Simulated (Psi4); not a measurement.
# HF/STO-3G run of [BF4]− (SMILES F[B-](F)(F)F)

What is the vertical ionisation energy of [BF4]− at HF/STO-3G? 

The calculation is run with Psi4 1.11.

1 further run of the same task is left out (it didn't finish). Runs told in other sessions of the task aren't counted.

### Step 1. The system as given

[BF4]− has 5 atoms, charge -1, and is taken as a singlet. As SMILES, `F[B-](F)(F)F`. The shape is that of a PBE0-D4/def2-TZVPD optimisation.

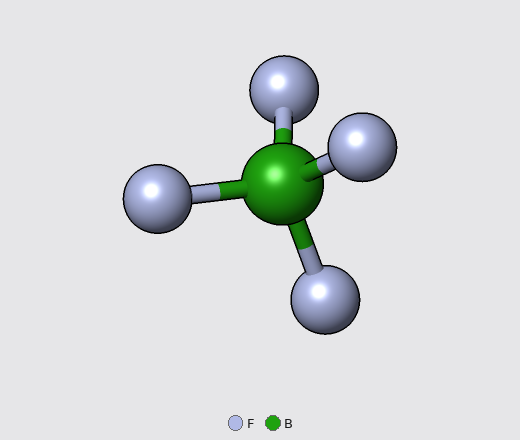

The structure, seen from a chosen angle (fluorine light blue, boron green).

### Step 2. A single-point energy at HF/STO-3G

bf4.in

```
memory 2200 MB

molecule mol {
  -1 1
  F     -0.10790336    -0.07596699     2.65317548
  B      0.00000000     0.00000000     0.00018897
  F      1.79316112    -1.75933502    -0.86398278
  F     -2.38577923    -0.60301161    -1.00098793
  F      0.70052147     2.43831362    -0.78839374
  units au
  symmetry c1
}

set {
  reference     rhf
  puream        true
  e_convergence 1e-09
  d_convergence 1e-08
  scf_type      pk
}

result, w = energy("hf/STO-3G", return_wfn=True)
oeprop(w, "MAYER_INDICES", "QUADRUPOLE", "LOWDIN_CHARGES", title="HF")
print_variables()
```

Launch:

```console
psi4 -i bf4.in -o bf4.out -n 1
```

bf4.out:

```text
Psi4 1.11 release

   => Loading Basis Set <=

    Name: STO-3G
    Role: ORBITAL
    Keyword: BASIS

         ---------------------------------------------------------
                                   SCF
                              RHF Reference
                        1 Threads,   2098 MiB Core
         ---------------------------------------------------------

  ==> Geometry <==

    Molecular point group: c1
    Full point group: C1

    Geometry (in Bohr), charge = -1, multiplicity = 1:

       Center              X                  Y                   Z               Mass
    ------------   -----------------  -----------------  -----------------  -----------------
         F           -0.107903360000    -0.075966990000     2.653192832289    18.998403162730
         B           -0.000000000000    -0.000000000000     0.000206322289    11.009305360000
         F            1.793161120000    -1.759335020000    -0.863965427711    18.998403162730
         F           -2.385779230000    -0.603011610000    -1.000970577711    18.998403162730
         F            0.700521470000     2.438313620000    -0.788376387711    18.998403162730

  Running in c1 symmetry.

  Rotational constants: A =      0.16838  B =      0.16837  C =      0.16837 [cm^-1]
  Rotational constants: A =   5047.79397  B =   5047.73294  C =   5047.51218 [MHz]
  Nuclear repulsion =  179.786669173934229

  Charge       = -1
  Multiplicity = 1
  Electrons    = 42
  Nalpha       = 21
  Nbeta        = 21

  ==> Algorithm <==

  SCF Algorithm Type is PK.
  DIIS enabled.
  MOM disabled.
  Fractional occupation disabled.
  Guess Type is SAD.
  Energy threshold   = 1.00e-09
  Density threshold  = 1.00e-08
  Integral threshold = 1.00e-12

  ==> Primary Basis <==

  Basis Set: STO-3G
    Blend: STO-3G
    Number of shells: 15
    Number of basis functions: 25
    Number of Cartesian functions: 25
    Spherical Harmonics?: true
    Max angular momentum: 1

  ==> Integral Setup <==

  Using in-core PK algorithm.
   Calculation information:
      Number of atoms:                   5
      Number of AO shells:              15
      Number of primitives:             45
      Number of atomic orbitals:        25
      Number of basis functions:        25

      Integral cutoff                 1.00e-12
      Number of threads:                 1

  Performing in-core PK
  Using 105950 doubles for integral storage.
  We computed 6545 shell quartets total.
  Whereas there are 7260 unique shell quartets.

  ==> DiskJK: Disk-Based J/K Matrices <==

    J tasked:                  Yes
    K tasked:                  Yes
    wK tasked:                  No
    Memory [MiB]:             1573
    Schwarz Cutoff:          1E-12

  Minimum eigenvalue in the overlap matrix is 3.1659408424E-01.
  Reciprocal condition number of the overlap matrix is 1.7718044213E-01.
    Using symmetric orthogonalization.

  ==> Pre-Iterations <==

  SCF Guess: Superposition of Atomic Densities via on-the-fly atomic UHF (no occupation information).

   -------------------------
    Irrep   Nso     Nmo
   -------------------------
     A         25      25
   -------------------------
    Total      25      25
   -------------------------

  ==> Iterations <==

                        Total Energy        Delta E     RMS |[F,P]|

   @RHF iter SAD:  -414.36093257935568   -4.14361e+02   0.00000e+00
   @RHF iter   1:  -416.48691839251035   -2.12599e+00   1.66018e-02 DIIS/ADIIS
   @RHF iter   2:  -416.61045187804956   -1.23533e-01   2.56730e-03 DIIS/ADIIS
   @RHF iter   3:  -416.61354705455983   -3.09518e-03   6.77940e-04 DIIS/ADIIS
   @RHF iter   4:  -416.61391841701089   -3.71362e-04   4.83943e-05 DIIS
   @RHF iter   5:  -416.61392008436491   -1.66735e-06   5.29588e-06 DIIS
   @RHF iter   6:  -416.61392009942597   -1.50611e-08   5.29960e-07 DIIS
   @RHF iter   7:  -416.61392009954329   -1.17325e-10   3.02047e-08 DIIS
   @RHF iter   8:  -416.61392009954380   -5.11591e-13   2.49459e-09 DIIS
  Energy and wave function converged.

  ==> Post-Iterations <==

    Orbital Energies [Eh]
    ---------------------

    Doubly Occupied:

       1A    -25.515500     2A    -25.515150     3A    -25.515072
       4A    -25.515063     5A     -7.165573     6A     -1.190822
       7A     -1.124821     8A     -1.124741     9A     -1.124731
      10A     -0.346584    11A     -0.275510    12A     -0.275502
      13A     -0.275501    14A     -0.152281    15A     -0.152279
      16A     -0.117958    17A     -0.117957    18A     -0.117928
      19A     -0.099219    20A     -0.099177    21A     -0.099171

    Virtual:

      22A      1.036666    23A      1.036688    24A      1.036831
      25A      1.053798

    Final Occupation by Irrep:
              A
    DOCC [    21 ]
    NA   [    21 ]
    NB   [    21 ]

  @RHF Final Energy:  -416.61392009954380

   => Energetics <=

    Nuclear Repulsion Energy =            179.7866691739342286
    One-Electron Energy =                -960.9601006007130763
    Two-Electron Energy =                 364.5595113272350432
    Total Energy =                       -416.6139200995438046

Computation Completed

Properties will be evaluated at   0.000000,   0.000000,   0.000000 [a0]

Properties computed using the SCF density matrix

 Multipole Moments:

 ------------------------------------------------------------------------------------
     Multipole            Electronic (a.u.)      Nuclear  (a.u.)        Total (a.u.)
 ------------------------------------------------------------------------------------

 L = 1.  Multiply by 2.5417464519 to convert [e a0] to [Debye]
 Dipole X            :          0.0000102           -0.0000000            0.0000102
 Dipole Y            :         -0.0000204           -0.0000000           -0.0000204
 Dipole Z            :          0.0004374           -0.0000444            0.0003929
 Magnitude           :                                                    0.0003936

 ------------------------------------------------------------------------------------

	total time  =          1 seconds =       0.02 minutes

Properties will be evaluated at   0.000000,   0.000000,   0.000000 [a0]

Properties computed using the HF density matrix

 Multipole Moments:

 ------------------------------------------------------------------------------------
     Multipole            Electronic (a.u.)      Nuclear  (a.u.)        Total (a.u.)
 ------------------------------------------------------------------------------------

 L = 1.  Multiply by 2.5417464519 to convert [e a0] to [Debye]
 Dipole X            :          0.0000102           -0.0000000            0.0000102
 Dipole Y            :         -0.0000204           -0.0000000           -0.0000204
 Dipole Z            :          0.0004374           -0.0000444            0.0003929
 Magnitude           :                                                    0.0003936

 L = 2.  Multiply by 1.3450342976 to convert [e a0^2] to [Debye ang]
 Quadrupole XX       :       -103.5742353           84.6876852          -18.8865500
 Quadrupole XY       :         -0.0016063            0.0015260           -0.0000803
 Quadrupole XZ       :         -0.0028732            0.0027233           -0.0001498
 Quadrupole YY       :       -103.5769049           84.6902431          -18.8866618
 Quadrupole YZ       :          0.0024664           -0.0023620            0.0001044
 Quadrupole ZZ       :       -103.5701833           84.6841312          -18.8860520
 Traceless XX        :         -0.0004608            0.0003320           -0.0001287
 Traceless YY        :         -0.0031304            0.0028899           -0.0002405
 Traceless ZZ        :          0.0035912           -0.0032219            0.0003693

 ------------------------------------------------------------------------------------
  Lowdin Charges: (a.u.)
   Center  Symbol    Alpha    Beta     Spin     Total
       1     F     4.64614  4.64614  0.00000 -0.29228
       2     B     2.41528  2.41528  0.00000  0.16943
       3     F     4.64619  4.64619  0.00000 -0.29237
       4     F     4.64620  4.64620  0.00000 -0.29239
       5     F     4.64620  4.64620  0.00000 -0.29239

  Total alpha = 21.00000, Total beta = 21.00000, Total charge = -1.00000

  Mayer Bond Indices:

  Irrep: 1 Size: 5 x 5

                 1                   2                   3                   4                   5

    1     0.00000000000000     0.85759466666660     0.04233221842788     0.04233140538817     0.04233151818493
    2     0.85759466666660     0.00000000000000     0.85749473966576     0.85747643058910     0.85747668762550
    3     0.04233221842788     0.85749473966576     0.00000000000000     0.04232523870622     0.04232537597865
    4     0.04233140538817     0.85747643058910     0.04232523870622     0.00000000000000     0.04232447994336
    5     0.04233151818493     0.85747668762550     0.04232537597865     0.04232447994336     0.00000000000000

  Atomic Valences:

 #  #
 Irrep: 1
      1:    0.984589808667581
      2:    3.430042524546954
      3:    0.984477572778506
      4:    0.984457554626856
      5:    0.984458061732443

  Variable Map:
  ----------------------------------------------------------------------------
  "CURRENT ENERGY"           =>    -416.613920099544
  "CURRENT REFERENCE ENERGY" =>    -416.613920099544
  "DD SOLVATION ENERGY"      =>       0.000000000000
  "HF KINETIC ENERGY"        =>     414.956782184526
  "HF POTENTIAL ENERGY"      =>    -831.570702284070
  "HF TOTAL ENERGY"          =>    -416.613920099544
  "HF VIRIAL RATIO"          =>       2.003993519292
  "NUCLEAR REPULSION ENERGY" =>     179.786669173934
  "ONE-ELECTRON ENERGY"      =>    -960.960100600713
  "PCM POLARIZATION ENERGY"  =>       0.000000000000
  "PE ENERGY"                =>       0.000000000000
  "SCF ITERATION ENERGY"     =>    -416.613920099544
  "SCF ITERATIONS"           =>       8.000000000000
  "SCF TOTAL ENERGY"         =>    -416.613920099544
  "TWO-ELECTRON ENERGY"      =>     364.559511327235

  Array Variable Map:
  ----------------------------------------------------------------------------
  "CURRENT DIPOLE"           =>       0.000010196849 ... 0.000392948532 1 by 3
  "HF DIPOLE"                =>       0.000010196849 ... 0.000392948532 1 by 3
  "HF QUADRUPOLE"            =>     -18.886550041442 ... -18.886052021980 1 by 6
  "SCF DIPOLE"               =>       0.000010196849 ... 0.000392948532 1 by 3
  "SCF TOTAL ENERGIES"       =>    -414.360932579356 ... -416.613920099544 1 by 9

    Psi4 run time: 0:00:00.81
```

It took 2 s on 1 thread of AMD EPYC 7R43 (Zen 3), shared host; peak memory 0.17 GiB.

(Continued in part 2 of 2.)
